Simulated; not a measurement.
Molecular dynamics, with input and output: CH₄OSi (part 3 of 3)

CH₄OSi (disordered cell, 35 atoms in the cell); DFT LDA, scalar-relativistic, plane waves, PAW, no spin polarisation; cutoff 420 eV, 1×1×1 k-mesh, Fermi–Dirac smearing of 0.05 eV. It belongs to a series of runs on one base structure; here: dynamics from the last frame of the run before.

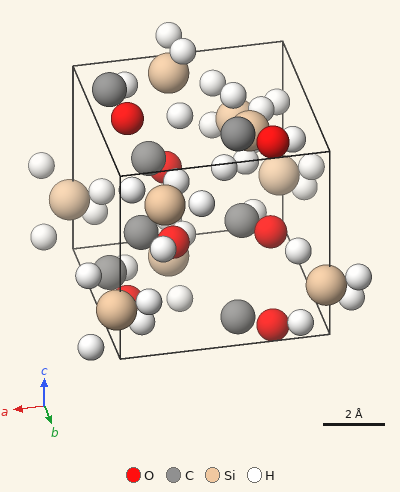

Figure 1. The geometry at step 240 of the log (spheres-only view of the cell of the calculation, seen at an oblique angle).

**Trajectory as extended XYZ, continued**
```
35
Lattice="8.2609 0.0000 0.0000 0.0000 8.2609 0.0000 0.0000 0.0000 8.2609" Properties=species:S:1:pos:R:3:forces:R:3 step=80 time_fs=40.0 energy=-7328.97673 temperature=438.5 pressure_GPa=2.99
O     1.1656    4.1075    2.8675   -1.5923   2.1027   0.7796
C     1.8827    3.3242    2.5473    1.8515  -1.6113  -0.7564
O     7.0799    3.2633    8.7851    0.1743  -0.3665  -0.6540
C     7.5466    2.2360    8.6061    0.2606   1.1422   0.2374
O     5.8915    4.1208    2.3443    1.5676   1.7972   2.8733
C     6.5500    4.6410    3.1465   -1.9087  -1.7529  -2.4746
O     5.4939    1.2262    4.4214   -0.8892  -0.2908   0.1409
C     6.3312    1.8970    4.7486    0.3592   0.6034   0.2950
O     2.1395    7.2112    7.9075    2.0335  -0.7051  -1.2466
C     3.0692    6.8724    7.3142   -2.2525   0.6457   1.4531
Si    1.5965    4.0925    7.4764   -1.2203  -0.2195   0.4081
H     1.9218    4.8078    8.6849    0.4368   0.6209   0.6129
H     0.9509    2.8735    8.1176    0.5375   0.1967  -0.5308
H     0.4925    4.8799    6.7901    0.3863  -0.2728  -0.0984
H     2.7841    3.7514    6.7104    0.5001  -0.0003  -0.4689
Si    8.0313    0.8176    2.6825    1.0344  -1.7682  -0.4155
H     8.5241    0.1776    1.4191    0.0221  -0.3490   0.2794
H     6.6913    1.2635    2.3850   -0.5829   0.4411  -0.1015
H     8.0518   -0.0949    3.8829    0.0297   0.0967  -0.6177
H     9.0869    1.7304    3.0708    0.2145   0.7804  -0.0388
Si    6.5850    6.9381    5.3381   -2.6117  -0.9517  -0.0441
H     5.1794    7.2323    5.9351    0.7152  -0.1532  -0.3438
H     6.8791    5.5455    5.6668    0.3525  -0.5041   0.3210
H     6.5029    6.9931    3.8645   -0.2165   0.0235  -0.0804
H     7.4514    7.8844    5.9250    1.1527   0.9942   0.6499
Si    5.0189    1.2497    0.0118   -0.6343  -0.4060  -0.8058
H     5.2666    1.8303    1.3061    0.0077   0.5205   0.6782
H     4.3812   -0.0164    0.3346   -0.4388  -0.6127   0.0518
H     4.0977    2.0936   -0.8498    0.3446  -0.1336   0.1109
H     6.2761    0.8317   -0.6795   -0.0630   0.1778  -0.1761
Si    1.5977    1.1470    5.6685   -0.2551   0.3126   0.2451
H     2.2339   -0.1692    5.4627   -0.0385  -0.2593  -0.4674
H     1.6984    1.4551    7.1124    0.2553  -0.1286   0.0332
H     2.1805    2.2057    4.8186    0.4948   0.1977  -0.0749
H     0.1607    1.2776    5.3286   -0.0271  -0.1679   0.2260
35
Lattice="7.0454 0.0000 0.0000 0.0000 7.0454 0.0000 0.0000 0.0000 7.0454" Properties=species:S:1:pos:R:3:forces:R:3 step=160 time_fs=80.0 energy=-7325.17736 temperature=742.8 pressure_GPa=8.57
O     1.0893    3.7309    2.2262    1.7586  -1.2557   0.5724
C     1.8591    2.8747    2.2466   -1.3007   1.6529  -0.1625
O     5.8035    2.9576    7.0123    0.7054   1.2617   0.3463
C     6.4075    2.0265    7.3545   -0.6164  -0.0210   0.0940
O     4.8320    3.5481    2.1680   -4.3693  -0.4649  -2.7617
C     5.7277    3.7440    2.7614    3.9040   0.8049   2.5498
O     4.3772    1.2052    3.6814   -0.2669  -0.2386  -0.2314
C     5.0961    1.8805    4.2339    0.1803   0.0214   0.3953
O     1.7561    6.0026    7.0655   -2.7911   0.8594   0.3995
C     2.7512    5.6974    6.6393    2.6178  -1.2306  -0.3864
Si    1.5267    3.4661    6.2046    1.4485  -0.3003  -0.7852
H     2.0628    3.9135    7.4287    0.4461   0.3670   0.5779
H     1.4671    2.1047    6.6968   -0.1015  -0.7658  -0.1663
H     0.2597    4.0073    5.7368   -0.3368   0.3180  -0.2614
H     2.6425    3.6136    5.1926   -0.2738   0.0348  -0.0758
Si    6.9830    0.3444    2.2252   -0.4036  -0.0177  -0.4984
H     8.1568    0.0275    1.3228   -0.5137   0.5114   0.6345
H     5.5407    0.1150    1.6779    0.4826   0.0901   0.0574
H     6.8957   -0.8120    3.2570    0.1281   0.2225  -0.4519
H     7.0871    1.6593    3.0348   -0.1745  -0.7939  -0.3376
Si    5.4724    5.7686    4.6776   -0.1315   0.9527   1.5539
H     4.2631    6.2187    5.5135    0.2555  -0.0340  -0.4381
H     5.7640    4.3733    5.1293   -0.0899   0.0500   0.0265
H     4.8394    5.7597    3.3565   -0.1368   0.2391  -0.4713
H     6.5541    6.8158    5.3198   -0.6872  -1.0939  -0.6111
Si    4.0757    1.1108   -0.0906    1.1666  -1.1183   0.0969
H     3.6925    1.7355    1.1813   -0.1578  -0.0310   0.3491
H     4.0042   -0.4539    0.2086   -0.5757   0.7162  -0.0778
H     4.0172    2.2669   -1.0324    0.0642   0.0626  -0.3011
H     5.6395    0.9130   -0.3686   -0.4959  -0.3797   0.1642
Si    1.5759    0.9088    4.7134    0.2075   1.2134  -0.2856
H     1.4128   -0.3474    3.8835    0.2743   0.0487   0.3427
H     2.5748    0.6978    5.9072   -0.0436  -0.1123  -0.2852
H     2.2771    2.0051    3.8554   -0.4096  -0.8955   0.6143
H     0.2938    1.6358    5.0896    0.2368  -0.6734  -0.1859
35
Lattice="7.1024 0.0000 0.0000 0.0000 7.1024 0.0000 0.0000 0.0000 7.1024" Properties=species:S:1:pos:R:3:forces:R:3 step=240 time_fs=120.0 energy=-7327.90334 temperature=621.8 pressure_GPa=4.21
O     1.3165    4.0501    2.3202   -1.5373   1.2004   0.0151
C     2.1205    3.2858    2.4084    1.2175  -1.4135   0.2095
O     5.9975    3.2692    6.8814    0.4983  -0.4334   0.6875
C     6.4243    2.4760    7.5876   -0.5948   1.0558  -0.7142
O     4.5694    3.8290    2.2248    2.5825   0.0949   0.7069
C     5.6273    3.7081    2.6745   -2.3318   0.4040  -1.0066
O     4.3040    1.4636    3.6698   -0.3102  -0.0073   0.1274
C     4.9865    1.9756    4.4171    0.1948  -0.0858  -0.2931
O     1.6633    5.9303    6.9858    2.8326   0.0232   0.8388
C     2.7731    5.5863    7.2436   -2.2674   0.2005  -0.4097
Si    1.9184    3.5507    6.0243   -1.2846  -0.7673   0.6938
H     2.4553    3.4656    7.4227   -0.0559  -0.1521  -0.5392
H     1.2115    2.1499    5.9102    0.5485   0.2876  -0.1253
H     0.6480    4.3812    6.0229    0.4185  -0.5592  -0.4453
H     2.8694    3.9505    4.9659    0.0973  -0.1589  -0.2169
Si    7.2335    0.0426    1.9541    0.3061  -0.2347  -0.7413
H     8.2716    0.7856    1.0916   -0.3019  -0.0498   0.5136
H     6.2409   -0.5671    0.9870    0.1837  -0.2589   0.0627
H     7.9273   -1.0906    2.6929   -0.5735   0.7049  -0.0770
H     6.3444    0.9549    2.6990    0.3321   0.1933   0.2786
Si    5.2532    5.6295    4.8473   -1.8277   0.4759  -0.8358
H     4.2399    6.6514    5.3809    0.0743  -0.4613  -0.0662
H     4.5732    4.3103    4.8715    0.1826  -0.1172   0.1287
H     5.4161    6.0838    3.4309    0.2084  -0.0083   0.0306
H     6.3965    5.7435    5.6500    1.4670   0.0409   0.9596
Si    4.0935    1.0223   -0.0647    0.2710   0.7698   0.4442
H     3.7836    1.7832    1.1980    0.2274  -0.3035  -0.0241
H     3.7364   -0.5364    0.4131   -0.1452   0.4220  -0.3640
H     3.9859    2.2350   -1.0030   -0.2650  -0.1130   0.0306
H     5.5457    0.8643   -0.4229   -0.1420  -0.2894   0.2964
Si    1.7366    0.7054    4.7552   -1.0438  -0.5055   0.4874
H     2.3018   -0.3924    3.9247    0.4263  -0.4655   0.2270
H     2.5070    0.6128    6.1869    0.0222   0.0525  -0.7620
H     1.6457    1.7451    3.7129    0.2374   0.4189  -0.1137
H     0.2805    0.3645    5.0038    0.3530   0.0403  -0.0044
35
Lattice="7.2782 0.0000 0.0000 0.0000 7.2782 0.0000 0.0000 0.0000 7.2782" Properties=species:S:1:pos:R:3:forces:R:3 step=320 time_fs=160.0 energy=-7329.24568 temperature=537.6 pressure_GPa=3.03
O     1.2235    4.2874    2.3679    1.3234  -1.3516   0.7404
C     2.0577    3.5509    2.6347   -1.5335   1.1855  -0.4784
O     6.2173    3.5664    6.9678    0.2660  -0.3481   0.2723
C     6.5925    2.9747    7.8596    0.0442   0.3575  -0.4596
O     4.6084    4.2113    2.0348    0.8977  -0.2313   0.9882
C     5.5122    3.8460    2.6411   -0.8223   0.5538  -1.3087
O     4.2860    1.6754    3.8239   -0.2421  -0.1498   0.0624
C     5.2609    2.0062    4.2887    0.0863  -0.1528  -0.0803
O     1.7298    6.1926    7.3568    0.5913  -0.8507  -0.2058
C     2.7588    5.7327    7.5810   -0.6329   0.3176  -0.0003
Si    2.1056    3.6224    5.9753   -0.2503  -0.9034   0.8906
H     2.2762    3.5349    7.4830    0.1851   0.1107  -0.3923
H     1.2483    2.3921    5.8344    0.2693   0.0017  -0.3744
H     1.2256    4.7479    5.7554   -0.7509   0.4359  -0.4417
H     3.3296    3.9083    5.1613   -0.0760  -0.4354   0.0731
Si    7.6659   -0.0664    1.8578   -1.7942   0.6305  -0.3350
H     7.9561    0.9417    0.7922    0.0038   0.2114   0.0755
H     6.8194   -1.1584    1.2027    0.2814   0.1960   0.2363
H     8.9193   -0.5800    2.4047   -0.0369  -0.0665   0.3246
H     6.6458    0.5965    2.8309    0.8947  -0.1982  -0.3175
Si    5.2392    5.6560    4.8871    0.9366   0.8838   0.7058
H     3.8478    6.0697    5.2120   -0.1162  -0.1169   0.2250
H     5.3624    4.1893    4.6486   -0.1682  -0.0713  -0.0748
H     5.5922    6.5859    3.7219    0.0539  -0.6607   0.3548
H     6.2048    5.8419    6.0759   -0.5142   0.2168  -0.5766
Si    4.2902    1.1393    0.0329    0.0593   0.4154  -0.3858
H     4.5733    1.8614    1.2788    0.2965   0.0106   0.3986
H     3.6118   -0.1666    0.4956    0.3609   0.5565  -0.1307
H     3.7306    2.2750   -0.8508    0.3172  -0.6981   0.5092
H     5.4909    0.6675   -0.7170    0.1190  -0.0181   0.1357
Si    1.6355    0.3577    4.8958   -0.0486   1.3652   0.1038
H     1.9136   -0.9256    4.2804    0.3177  -0.7008  -0.1354
H     2.6172    0.6104    6.0917   -0.5384  -0.1092  -1.0332
H     1.5757    1.3945    3.7687    0.4553  -0.3536   0.3974
H     0.2322    0.4143    5.3720   -0.2348  -0.0323   0.2372
35
Lattice="7.2165 0.0000 0.0000 0.0000 7.2165 0.0000 0.0000 0.0000 7.2165" Properties=species:S:1:pos:R:3:forces:R:3 step=400 time_fs=200.0 energy=-7329.49758 temperature=469.8 pressure_GPa=6.03
O     0.9834    4.2020    2.4978   -3.3289   3.7923  -0.2528
C     1.7323    3.4226    2.6206    3.6430  -3.6954   0.5085
O     6.2030    3.3860    6.6846   -0.8546   0.2674  -1.8682
C     6.7574    3.2765    7.6466    1.2523  -0.1199   1.5706
O     4.4814    4.3299    1.9190   -0.2725   0.0293   0.1921
C     5.4885    3.9227    2.2337    0.0710   0.0262   0.2695
O     4.2198    1.8939    3.8290   -0.7995  -0.2034  -0.0391
C     5.3429    1.8505    3.8447    0.3518   0.2802   0.4300
O     1.7724    5.8639    7.4182   -3.2063   0.6860  -0.3715
C     2.8445    5.6238    7.5228    3.4544  -0.6046   0.2635
Si    1.8453    3.4363    5.8763   -0.4289   1.0698  -0.1671
H     2.0473    3.3596    7.3438   -0.0221   0.3673   0.2488
H     1.0822    2.2111    5.8142   -0.1812  -0.8320  -0.5157
H     0.9519    4.5918    5.2933    0.4625  -0.8228   0.7453
H     3.1481    3.6942    5.2294    0.3022  -0.5268  -0.2471
Si    7.5190    0.0907    1.8691   -0.4984   1.0170  -1.6407
H     7.4234    1.1217    0.7060    0.3512  -0.4200   0.4511
H     6.8661   -1.1188    1.3083   -0.2518  -0.2568   0.0582
H     8.9182   -0.0594    2.1488    0.7326  -0.2112   0.1987
H     6.6787    0.7232    2.9062    0.2337  -0.0273   0.5643
Si    5.1777    5.5024    4.9519   -0.2736   0.0723  -0.0469
H     3.7480    5.7164    5.4784    0.7464  -0.3401  -0.2024
H     5.6202    4.1039    4.5652   -0.4253   0.3135  -0.0845
H     5.2412    6.4041    3.7649    0.1220   0.0550  -0.1505
H     6.2071    5.9285    5.9245   -0.0007   0.1346   0.2657
Si    4.5931    1.2770    0.3173   -0.9953   1.1262   0.7235
H     5.6002    1.4893    1.4419   -0.4934  -0.1504  -0.3799
H     3.4181    0.5225    0.8685    0.1439  -0.0421  -0.1160
H     4.0919    2.7172    0.0286    0.0659  -1.0723   0.0534
H     5.2139    0.6790   -0.8792    0.1961  -0.2113  -0.2104
Si    1.4689    0.2054    4.7692   -0.7809  -0.0352  -0.6979
H     1.1851   -1.0608    3.9539    0.4605   0.3636   0.3640
H     2.5483    0.1614    5.7449    0.6032  -0.0792   0.4937
H     1.9166    1.3401    3.9118   -0.3822  -0.2352  -0.2955
H     0.2059    0.3999    5.5604    0.0031   0.2852  -0.1148
```

**Key numbers**

| quantity | value |
| --- | --- |
| outcome | finished |
| mean temperature over the second half | 509 K |
| trajectory | 400 steps, 200 fs |
| ensemble | npt_langevin |
| temperature in the input | 300.0 K |
| time step | 0.5 fs |
| electrons treated | 90 |
| potential energy (free energy of the electrons) (last step) | −7329.4854 eV |
| Fermi energy (last step) | 1.540 eV |
| pressure (without the kinetic term) (last step) | 5.45 GPa |
| largest force (length of the vector) (last step) | 5.213 eV/Å |
| hardware | 1 thread of Intel Xeon (Granite Rapids), 16 GiB of memory available, shared host |
| wall time | 7.5 min |
| peak memory | 0.72 GiB |

The k-point mesh may be coarse for a cell of this size, so the results may not be converged. So short a trajectory is not equilibrated. The logged temperature at the start can lie below the typed one, since it is counted over all degrees of freedom.
